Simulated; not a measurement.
# Gate voltage at the highest density: 1T-HfTe2 monolayer

A layer charged from two gates alike needs a voltage that grows with the carrier density; the slope is e over the total capacitance.

**Method.** Plane waves with PAW datasets (the program's set soft_2), PBE-D3(BJ); isolated slab, charged sheets 5 Å from the outer atoms behind model barriers, atoms held, Fermi-Dirac smearing of 0.02585 eV. The voltage is that of the gates (their mean) against the layer's Fermi level, from the uncharged case, which has no gap over 0.05 eV.

```
  run  added electrons (10¹³ per cm²)  gate voltage (V)
run 1                            0.50              0.18
run 2                            2.00              0.70
run 3                            6.00                 ?
```

**Question.** What value belongs in the row marked “?”, and how far can the other rows tell?

Two rows fix a line: slope = (0.70 − 0.18) / (2.00 − 0.50) = 0.3467, intercept 0.0066. The capacitance is 1.602/0.3467 = 4.62 µF/cm², against 3.54 µF/cm² for plates 5 Å apart in vacuum on both sides; it is the larger, as where the added charge has its centre outside the outer atoms (not examined here). At 6.00 it gives 0.3467 × 6.00 + 0.0066 = 2.09 V, beyond the rows fitted. Rounding of the rows alone allows about ±0.032 V there; two rows can't show whether the line holds.

The run itself gives 2.10 V: a miss of +0.01 V, or 0.5 % of the value. The line holds within the rounding of the rows.

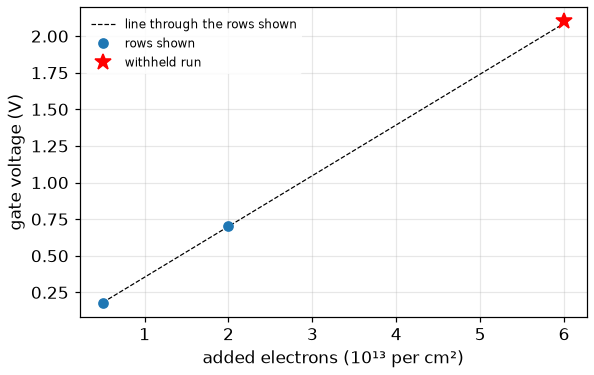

The fit and the withheld run.

**Limits.** The gates are model sheets, not atoms, and low densities sample few k-points. Spin-orbit coupling is left out, which changes the bands of elements this heavy.

Wall times in the study that this comes from, which may hold more runs than are used here (PBE-D3(BJ), HfTe2, 3 atoms, cutoff 420 eV), all on 4 threads of Arm Neoverse V1, shared host:

| run | charge | k-mesh | wall time |
| --- | --- | --- | --- |
| cell relaxation | 0 | 12×12×1 | 37 s |
| SCF, bands and DOS | 0 | 42×42×1 | 2 min |
| SCF and bands | -0.006602 | 42×42×1 | 2.2 min |
| SCF and bands | +0.006602 | 42×42×1 | 2.2 min |
| SCF and bands | -0.026408 | 42×42×1 | 2.2 min |
| SCF and bands | +0.026408 | 42×42×1 | 2.3 min |
| SCF, bands and DOS | -0.079226 | 42×42×1 | 2.4 min |
| SCF, bands and DOS | +0.079226 | 42×42×1 | 2.4 min |
| relaxation of atoms | +0.079226 | 18×18×1 | 59 s |
| relaxation of atoms | -0.079226 | 18×18×1 | 62 s |

[Logs are printed without paths, hosts, clocks, repeated set-up lines and the standing remarks that a program may print on its own settings, such as how far it seeks lower states.]
